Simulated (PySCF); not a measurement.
Geometry relaxation of CH4FOSi

- system: CH4FOSi, multiplicity 2
- method: PBE0-D3(BJ)/def2-SVP geometry optimisation, gas phase (PySCF 2.14.0)

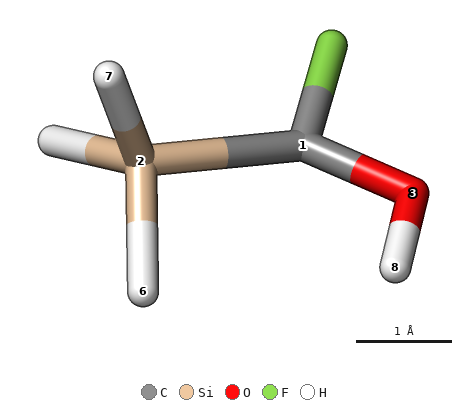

Figure 1. The starting structure (stick view, seen at a tilt; atoms are numbered from 1 in the order of the input). Bond lengths as drawn: C–F 1.34 Å, C–O 1.34 Å, C–Si 1.85 Å, H–O 0.99 Å and H–Si 1.46 to 1.47 Å.

## Input
```
{"job": {"xc": "PBE0", "basis": "def2-SVP", "d3": "d3bj", "grid": 2, "kind": "geom", "shake": 0.01}, "charge": 0, "multiplicity": 2}
C     -0.183158     0.039594    -0.868955
Si    -0.268726    -0.176731     0.966261
O      0.848398     0.378022    -1.649930
F     -1.299855     0.317486    -1.561789
H     -1.380164    -1.081864     1.221641
H      1.052534    -0.738531     1.264411
H     -0.414862     1.051034     1.765471
H      1.691908     0.182438    -1.165010
```

The first line tells a small driver script what to run in PySCF; the rest is the geometry in Å.

Hardware: 1 CPU thread, shared host.

Launch command:
```bash
OMP_NUM_THREADS=1 python <driver script> task.json out
```

## The program's output
```
step   0  E = -504.39787741  max force = 0.033232
step   1  E = -504.40064430  max force = 0.011980
step   2  E = -504.40080566  max force = 0.005115
step   3  E = -504.40095719  max force = 0.002682
step   4  E = -504.40098174  max force = 0.000598
step   5  E = -504.40099764  max force = 0.000952
step   6  E = -504.40101673  max force = 0.001128
step   7  E = -504.40102561  max force = 0.001009
step   8  E = -504.40103220  max force = 0.000299
optimisation converged
```

## Trajectory as extended XYZ (Å, eV, eV/Å), 9 frames, from step=0 to step=8
```
8
Properties=species:S:1:pos:R:3:forces:R:3 step=0 energy=-13725.36535
C    -0.1832    0.0396   -0.8690   -0.6975   0.2207  -0.6981
Si   -0.2687   -0.1767    0.9663    0.2348   0.2561  -0.6525
O     0.8484    0.3780   -1.6499    1.7089  -0.2275   0.8083
F    -1.2999    0.3175   -1.5618   -0.0274  -0.1608   0.3745
H    -1.3802   -1.0819    1.2216   -0.4521  -0.4300   0.2464
H     1.0525   -0.7385    1.2644    0.4624  -0.3284   0.2885
H    -0.4149    1.0510    1.7655   -0.1304   0.4371   0.3288
H     1.6919    0.1824   -1.1650   -1.0986   0.2329  -0.6959
8
Properties=species:S:1:pos:R:3:forces:R:3 step=1 energy=-13725.44064
C    -0.1570    0.1152   -0.9242    0.2438  -0.0343   0.0642
Si   -0.3316   -0.1903    0.9019   -0.0218   0.0021   0.0859
O     1.0133    0.3923   -1.5373   -0.6161   0.2703  -0.3046
F    -1.1745    0.5949   -1.6302   -0.0045   0.0148  -0.0573
H    -1.4713   -1.1133    1.1617   -0.0321   0.0099  -0.0247
H     0.9573   -0.8439    1.2951   -0.0057   0.0082  -0.0141
H    -0.5083    1.0371    1.7495   -0.0085  -0.0105  -0.0042
H     1.7178   -0.0206   -1.0445    0.4448  -0.2605   0.2549
8
Properties=species:S:1:pos:R:3:forces:R:3 step=2 energy=-13725.44503
C    -0.1294    0.1253   -0.9011    0.0964   0.0348  -0.1603
Si   -0.3377   -0.1890    0.9221    0.1479   0.0226  -0.0291
O     1.0051    0.3973   -1.5758    0.0893  -0.1014   0.2630
F    -1.1597    0.5831   -1.6045   -0.2464   0.0062  -0.0043
H    -1.4872   -1.1110    1.1444   -0.0175   0.0168  -0.0389
H     0.9429   -0.8447    1.3358   -0.0107  -0.0010   0.0184
H    -0.5359    1.0320    1.7731   -0.0138  -0.0035  -0.0021
H     1.7475   -0.0217   -1.1220   -0.0452   0.0255  -0.0467
8
Properties=species:S:1:pos:R:3:forces:R:3 step=3 energy=-13725.44916
C    -0.1396    0.1231   -0.9082    0.0694  -0.0169  -0.0053
Si   -0.3295   -0.1874    0.9160    0.0035   0.0054  -0.0063
O     1.0064    0.3998   -1.5582    0.0825  -0.0368   0.0816
F    -1.1756    0.5790   -1.6090   -0.0067  -0.0136  -0.0010
H    -1.4822   -1.1058    1.1367   -0.0086   0.0067  -0.0031
H     0.9512   -0.8441    1.3267   -0.0041   0.0012   0.0032
H    -0.5275    1.0339    1.7665    0.0019   0.0006   0.0055
H     1.7426   -0.0271   -1.0984   -0.1379   0.0534  -0.0746
8
Properties=species:S:1:pos:R:3:forces:R:3 step=4 energy=-13725.44982
C    -0.1366    0.1225   -0.9073    0.0189  -0.0122  -0.0092
Si   -0.3277   -0.1866    0.9167   -0.0076   0.0047   0.0037
O     1.0067    0.4038   -1.5582   -0.0201   0.0308   0.0033
F    -1.1761    0.5718   -1.6078   -0.0034  -0.0145   0.0018
H    -1.4834   -1.1025    1.1333   -0.0042   0.0050  -0.0013
H     0.9507   -0.8448    1.3314   -0.0018   0.0000   0.0019
H    -0.5271    1.0344    1.7675    0.0049   0.0013   0.0027
H     1.7393   -0.0272   -1.1036    0.0133  -0.0152  -0.0029
8
Properties=species:S:1:pos:R:3:forces:R:3 step=5 energy=-13725.45026
C    -0.1329    0.1208   -0.9056   -0.0173  -0.0147  -0.0047
Si   -0.3263   -0.1854    0.9187   -0.0123   0.0047   0.0059
O     1.0063    0.4108   -1.5584   -0.0308   0.0489  -0.0225
F    -1.1780    0.5582   -1.6059    0.0062  -0.0136   0.0013
H    -1.4866   -1.0969    1.1297    0.0009   0.0026   0.0011
H     0.9487   -0.8461    1.3390   -0.0003  -0.0013   0.0018
H    -0.5263    1.0359    1.7690    0.0077   0.0028  -0.0005
H     1.7408   -0.0260   -1.1144    0.0459  -0.0294   0.0176
8
Properties=species:S:1:pos:R:3:forces:R:3 step=6 energy=-13725.45077
C    -0.1272    0.1134   -0.9039   -0.0580  -0.0216   0.0069
Si   -0.3240   -0.1827    0.9222   -0.0186   0.0050   0.0112
O     1.0048    0.4283   -1.5561   -0.0159   0.0522  -0.0422
F    -1.1827    0.5225   -1.6063    0.0182  -0.0076  -0.0018
H    -1.4940   -1.0831    1.1272    0.0076  -0.0022   0.0041
H     0.9436   -0.8498    1.3536    0.0017  -0.0026   0.0003
H    -0.5195    1.0425    1.7685    0.0101   0.0049  -0.0060
H     1.7448   -0.0197   -1.1331    0.0548  -0.0280   0.0275
8
Properties=species:S:1:pos:R:3:forces:R:3 step=7 energy=-13725.45102
C    -0.1250    0.1034   -0.9045   -0.0519  -0.0211   0.0099
Si   -0.3236   -0.1805    0.9241   -0.0155   0.0042   0.0123
O     1.0031    0.4417   -1.5518   -0.0029   0.0342  -0.0362
F    -1.1858    0.4907   -1.6114    0.0163  -0.0009  -0.0037
H    -1.5000   -1.0717    1.1310    0.0083  -0.0041   0.0039
H     0.9388   -0.8530    1.3624    0.0018  -0.0020  -0.0004
H    -0.5099    1.0510    1.7634    0.0075   0.0048  -0.0080
H     1.7481   -0.0104   -1.1412    0.0364  -0.0151   0.0223
8
Properties=species:S:1:pos:R:3:forces:R:3 step=8 energy=-13725.45120
C    -0.1258    0.0916   -0.9071   -0.0154  -0.0118   0.0063
Si   -0.3247   -0.1788    0.9246   -0.0059   0.0014   0.0083
O     1.0016    0.4502   -1.5466    0.0063   0.0037  -0.0147
F    -1.1872    0.4645   -1.6200    0.0041   0.0030  -0.0037
H    -1.5044   -1.0630    1.1399    0.0043  -0.0028   0.0015
H     0.9346   -0.8550    1.3663    0.0007   0.0006  -0.0003
H    -0.4992    1.0612    1.7538    0.0012   0.0033  -0.0059
H     1.7507    0.0006   -1.1388    0.0047   0.0026   0.0084
```

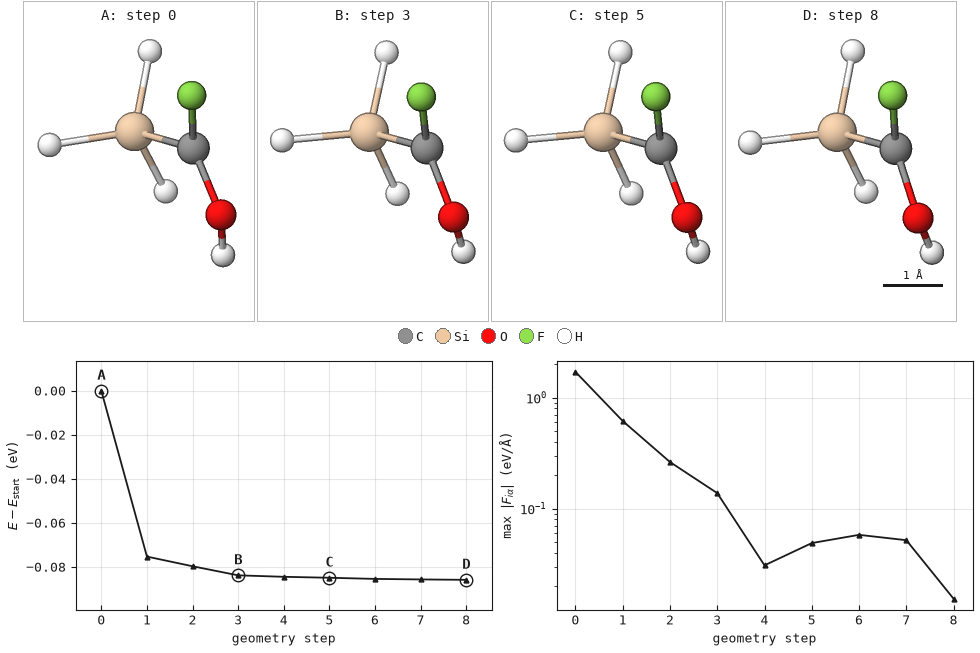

Figure 2. Frames of the relaxation (ball-and-stick view, seen at a tilt) above the curves, on which the letters mark them (steps are counted from 0).

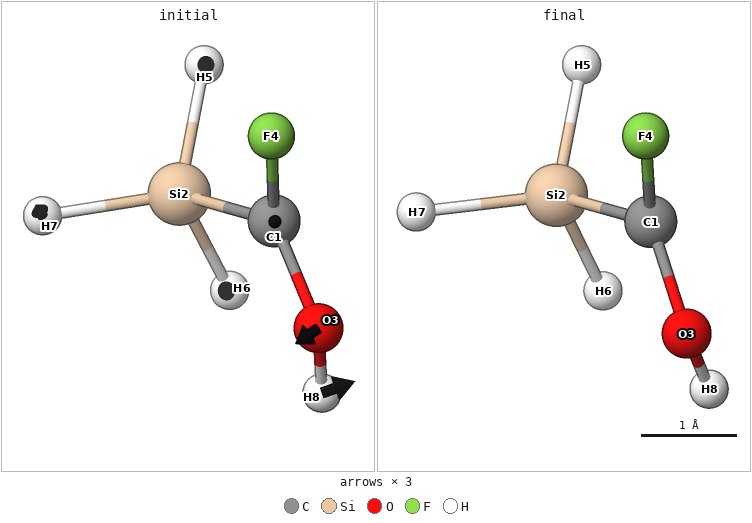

Figure 3. Before (left) and after (right) the relaxation, at one scale (ball-and-stick view, seen at a tilt). The black arrows give the displacements, magnified 3 times. H8 moves most after the best rigid fit: 0.13 Å. By element the largest moves are H 0.13 Å, O 0.10 Å, C 0.03 Å, Si 0.02 Å, F 0.02 Å. Among the contacts that change: Si2–H5 1.456 → 1.490 Å, Si2–H6 1.466 → 1.496 Å, O3–H8 0.992 → 0.964 Å, C1–Si2 1.850 → 1.862 Å. Among the angles that change: H5–Si2–H6 114.5° → 110.8°, C1–Si2–H6 101.8° → 105.4°, Si2–C1–O3 130.1° → 126.6°. Over 8 geometry steps the energy falls by 0.086 eV. Largest force component: 1.7 eV/Å at the start, 0.015 eV/Å at the end. (Atoms are counted from 1 in the order of the input.)

## Summary

```tsv
quantity	value
outcome	converged
total energy	−504.401032 hartree
⟨S²⟩	0.754
dipole moment	2.23 D
point group	C1
wall time	37 s
peak memory	0.48 GiB
```

Hardware used: one thread of Arm Neoverse V1. The machine was shared with other jobs.
